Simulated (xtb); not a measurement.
## C₂H₄ClSi₂ (charge −1): geometry relaxation (part 1 of 2)

System: C₂H₄ClSi₂, charge −1.
Method: GFN-FF, ALPB solvent ch2cl2 (xtb 6.7.1).

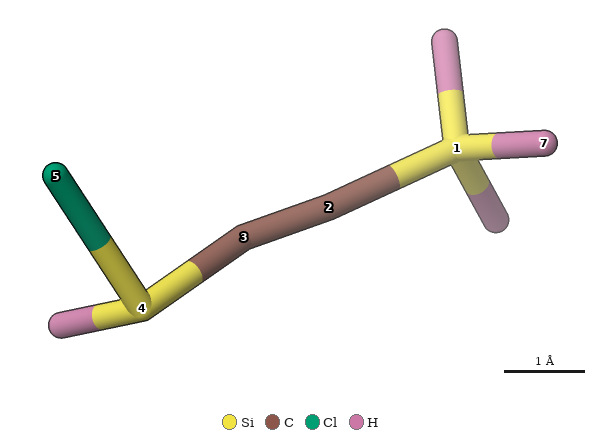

Fig. 1: The starting structure (stick view, seen at a tilt; atoms are numbered from 1 in the order of the input). Bond lengths as drawn: Cl–Si 2.22 Å, C–C 1.18 Å, C–Si 1.83 to 1.87 Å and H–Si 1.44 to 1.52 Å.

Input (input.sdf)
```

     RDKit          3D

  9  8  0  0  0  0  0  0  0  0999 V2000
    1.0391   -1.8013   -0.3210 Si  0  0  0  0  0  4  0  0  0  0  0  0
    0.0826   -0.2515    0.1060 C   0  0  0  0  0  0  0  0  0  0  0  0
   -0.5813    0.7137    0.2616 C   0  0  0  0  0  0  0  0  0  0  0  0
   -1.1444    2.2952    0.9986 Si  0  0  0  0  0  3  0  0  0  0  0  0
   -0.6710    3.7611   -0.5943 Cl  0  0  0  0  0  0  0  0  0  0  0  0
    0.3397   -2.9681    0.3680 H   0  0  0  0  0  0  0  0  0  0  0  0
    2.4389   -1.8177    0.1493 H   0  0  0  0  0  0  0  0  0  0  0  0
    1.0684   -2.0919   -1.7325 H   0  0  0  0  0  0  0  0  0  0  0  0
   -2.5948    2.1871    0.6692 H   0  0  0  0  0  0  0  0  0  0  0  0
  2  1  1  0
  3  2  3  0
  4  3  1  0
  5  4  1  0
  6  1  1  0
  7  1  1  0
  8  1  1  0
  9  4  1  0
M  CHG  1   4  -1
M  END
$$$$
```

File xtb.inp
```
$chrg -1
$spin 0
$opt
   hlow=0.005
$end
```

Launch command:
```bash
xtb input.sdf -o lax --json --norestart --gff --cycles 50 -I xtb.inp --alpb ch2cl2 --parallel 1 | tee run.log
```

The program's output
```
* xtb version 6.7.1
   ID    Z sym.   atoms
    1   14 Si     1, 4
    2    6 C      2, 3
    3   17 Cl     5
    4    1 H      6-9

           -------------------------------------------------
          |                Calculation Setup                |
           -------------------------------------------------

          program call               : xtb input.sdf -o lax --json --norestart --gff --cycles 50 -I xtb.inp --alpb ch2cl2 --parallel 1
          coordinate file            : input.sdf
          omp threads                :                     1

########################################################################
[WARNING] Please study the warnings concerning your input carefully
-1- prog_main: Charge in sdf/mol input was overwritten
########################################################################

          ==================== Thresholds ====================
          CN  :   150.00000
          rep :   500.00000
          disp:  2500.00000
          HB1 :   250.00000
          HB2 :   450.00000

          Pauling EN used:
          Z : 1  EN :  2.20
          Z : 6  EN :  2.55
          Z :14  EN :  1.90
          Z :17  EN :  3.16
          electric field strengths (au): 0.000

           -------------------------------------------------
          |           Force Field Initialization            |
           -------------------------------------------------

          distances ...
          ----------------------------------------
          generating topology and atomic info file ...
          pair mat ...
          computing topology distances matrix with Floyd-Warshall algo ...
          making topology EEQ charges ...
          #fragments for EEQ constrain: 1
          ----------------------------------------
          generating topology and atomic info file ...
          pair mat ...
          computing topology distances matrix with Floyd-Warshall algo ...
          making topology EEQ charges ...
          #fragments for EEQ constrain: 1
          rings ...
          # BATM   22
          # H in HB   4

  atom   neighbors  erfCN metchar sp-hybrid imet pi  qest     coordinates
    1  Si      4    3.44   0.05         3    0    0  -0.002    1.963614   -3.403964   -0.606602
    2  C       2    1.92   0.00         1    0    1  -0.116    0.156091   -0.475266    0.200311
    3  C       2    1.92   0.00         1    0    1  -0.113   -1.098498    1.348698    0.494352
    4  Si      3    2.74   0.06         3    0    0   0.047   -2.162603    4.337299    1.887081
    5  Cl      1    0.95   0.00         0    0    0  -0.468   -1.268006    7.107449   -1.123064
    6  H       1    0.94   0.02         0    0    0  -0.089    0.641940   -5.608896    0.695419
    7  H       1    0.96   0.01         0    0    0  -0.089    4.608853   -3.434955    0.282136
    8  H       1    0.97   0.01         0    0    0  -0.089    2.018983   -3.953118   -3.273951
    9  H       1    0.95   0.01         0    0    0  -0.082   -4.903461    4.133020    1.264605

          #atoms :   9
          #bonds :   8
          #angl  :   11
          #tors  :   0
          #nmol  :   1
          #optfrag :   1
           -------------------------------------------------
          |                   G F N - F F                   |
          |          A general generic force-field          |
          |                  Version 1.0.3                  |
           -------------------------------------------------
      * Solvation model:               ALPB
        Solvent                        ch2cl2
        Parameter file                 internal GFN-FF/ALPB
        Dielectric constant                8.9300E+00
        Reference state                gsolv [1 M gas/solution]
        Free energy shift                  3.5387E-03 Eh       2.2205E+00 kcal/mol
        Temperature                        2.9815E+02 K
        Density                            1.3300E+00 kg/L
        Solvent mass                       8.4930E+01 g/mol
        Interaction kernel             P16
        Born radius scaling (c1)           1.6950E+00
        Born radii integrator          GBOBC
        Born offset                        0.0000E+00 a0       0.0000E+00 AA
        H-bond correction              false
        Ion screening                  false
        Surface tension                    1.0000E-05 Eh       1.5569E+01 dyn/cm
        Grid points                               230 per atom
          Number of HB bonds (bound hydrogen)     174
          Number of HB bonds (unbound hydrogen)   42
          Number of XB bonds                      0

 E+G (total)                   0 d,  0 h,  0 min,  0.000 sec
 distance/D3 list               ...        0 min,  0.000 sec (  0.595%)
 non bonded repulsion           ...        0 min,  0.000 sec (  5.883%)
 dCN                            ...        0 min,  0.000 sec (  1.794%)
 EEQ energy and q               ...        0 min,  0.000 sec (  5.128%)
 D3                             ...        0 min,  0.000 sec (  7.665%)
 EEQ gradient                   ...        0 min,  0.000 sec (  6.513%)
 bonds                          ...        0 min,  0.000 sec (  4.693%)
 bend and torsion               ...        0 min,  0.000 sec (  2.993%)
 bonded ATM                     ...        0 min,  0.000 sec (  2.752%)
 HB/XB (incl list setup)        ...        0 min,  0.000 sec ( 15.379%)
 GBSA                           ...        0 min,  0.000 sec ( 48.220%)

         :::::::::::::::::::::::::::::::::::::::::::::::::::::
         ::                     SUMMARY                     ::
         :::::::::::::::::::::::::::::::::::::::::::::::::::::
         :: total energy              -2.386577261797 Eh    ::
         :: total w/o Gsolv           -2.324144719103 Eh    ::
         :: total w/o Gsasa/hb        -2.381502390331 Eh    ::
         :: gradient norm              0.136553960787 Eh/a0 ::
         ::.................................................::
         :: bond energy               -1.266051988944 Eh    ::
         :: angle energy               0.019378754212 Eh    ::
         :: torsion energy             0.000000000000 Eh    ::
         :: repulsion energy           0.061456882905 Eh    ::
         :: electrostat energy        -1.134474923069 Eh    ::
         :: dispersion energy         -0.005397863612 Eh    ::
         :: HB energy                 -0.000000011058 Eh    ::
         :: XB energy                  0.000000000000 Eh    ::
         :: bonded atm energy          0.000944430464 Eh    ::
         :: external energy            0.000000000000 Eh    ::
         :: -> Gsolv                  -0.062432542694 Eh    ::
         ::    -> Gborn               -0.057357671228 Eh    ::
         ::    -> Gsasa               -0.008613524587 Eh    ::
         ::    -> Ghb                  0.000000000000 Eh    ::
         ::    -> Gshift               0.003538653122 Eh    ::
         :: add. restraining           0.000000000000 Eh    ::
         :: total charge              -1.000000000000 e     ::
         :::::::::::::::::::::::::::::::::::::::::::::::::::::

      -----------------------------------------------------------
     |                   =====================                   |
     |                        A N C O P T                        |
     |                   =====================                   |
     |               Approximate Normal Coordinate               |
     |                Rational Function Optimizer                |
      -----------------------------------------------------------
      -----------------------------------------------------------
     |                   =====================                   |
     |                        A N C O P T                        |
     |                   =====================                   |
     |               Approximate Normal Coordinate               |
     |                Rational Function Optimizer                |
      -----------------------------------------------------------

          ...................................................
          :                      SETUP                      :
          :.................................................:
          :   optimization level               lax          :
          :   max. optcycles                    50          :
          :   ANC micro-cycles                  20          :
          :   degrees of freedom                21          :
          :.................................................:
          :   RF solver                   davidson          :
          :   write xtbopt.log                true          :
          :   linear?                        false          :
          :   energy convergence         0.2000000E-04 Eh   :
          :   grad. convergence          0.2500000E-02 Eh/α :
          :   maxmium RF displ.          1.0000000          :
          :   Hlow (freq-cutoff)         0.5000000E-02      :
          :   Hmax (freq-cutoff)         5.0000000          :
          :   S6 in model hess.         20.0000000          :
          ...................................................

generating ANC from exact Hessian ...
Using GFN-FF Lindh-Hessian
 Shifting diagonal of input Hessian by    5.2376851965284556E-003
 Lowest  eigenvalues of input Hessian
    0.005000    0.005048    0.005072    0.000000    0.000000    0.000000
    0.000000    0.000000    0.000000    0.011936    0.015325    0.022349
    0.031794    0.039461    0.041378    0.052162    0.057843    0.105559
 Highest eigenvalues
    0.514857    0.586906    0.676901    0.838456    1.006115    2.649722

........................................................................
.............................. CYCLE    1 ..............................
........................................................................
     iter. time                 ...        0 min,  0.000 sec
 * total energy  :    -2.3865773 Eh     change        0.0000000E+00 Eh
   gradient norm :     0.1365539 Eh/α   predicted     0.0000000E+00 (   0.00%)
   displ. norm   :     0.3505472 α      lambda       -0.1500576E-01
   maximum displ.:     0.2322799 α      in ANC's #5, #4, #13, ...

........................................................................
.............................. CYCLE    2 ..............................
........................................................................
     iter. time                 ...        0 min,  0.000 sec
 * total energy  :    -2.3961944 Eh     change       -0.9617122E-02 Eh
   gradient norm :     0.0312458 Eh/α   predicted    -0.8424859E-02 ( -12.40%)
   displ. norm   :     0.1968241 α      lambda       -0.2896998E-02
   maximum displ.:     0.0924317 α      in ANC's #5, #9, #12, ...

........................................................................
.............................. CYCLE    3 ..............................
........................................................................
     iter. time                 ...        0 min,  0.000 sec
 * total energy  :    -2.3978393 Eh     change       -0.1644887E-02 Eh
   gradient norm :     0.0138807 Eh/α   predicted    -0.1504616E-02 (  -8.53%)
   displ. norm   :     0.2011234 α      lambda       -0.8833084E-03
   maximum displ.:     0.1618553 α      in ANC's #5, #9, #11, ...

........................................................................
.............................. CYCLE    4 ..............................
........................................................................
     iter. time                 ...        0 min,  0.000 sec
 * total energy  :    -2.3980313 Eh     change       -0.1919940E-03 Eh
   gradient norm :     0.0147990 Eh/α   predicted    -0.4595211E-03 ( 139.34%)
   displ. norm   :     0.1169106 α      lambda       -0.6523406E-03
   maximum displ.:     0.0627343 α      in ANC's #6, #5, #1, ...

........................................................................
.............................. CYCLE    5 ..............................
........................................................................
     iter. time                 ...        0 min,  0.000 sec
 * total energy  :    -2.3984114 Eh     change       -0.3801654E-03 Eh
   gradient norm :     0.0108671 Eh/α   predicted    -0.3306289E-03 ( -13.03%)
   displ. norm   :     0.0788331 α      lambda       -0.2943275E-03
   maximum displ.:     0.0509871 α      in ANC's #6, #11, #4, ...

........................................................................
.............................. CYCLE    6 ..............................
........................................................................
     iter. time                 ...        0 min,  0.000 sec
 * total energy  :    -2.3986187 Eh     change       -0.2073063E-03 Eh
   gradient norm :     0.0079942 Eh/α   predicted    -0.1480772E-03 ( -28.57%)
   displ. norm   :     0.1932406 α      lambda       -0.5455470E-03
   maximum displ.:     0.1040381 α      in ANC's #6, #2, #11, ...
```

The xtb run behind this (9 atoms in its input) took 0.03 s on one thread of Intel Xeon 6975P-C (Granite Rapids). The host was shared with other jobs.
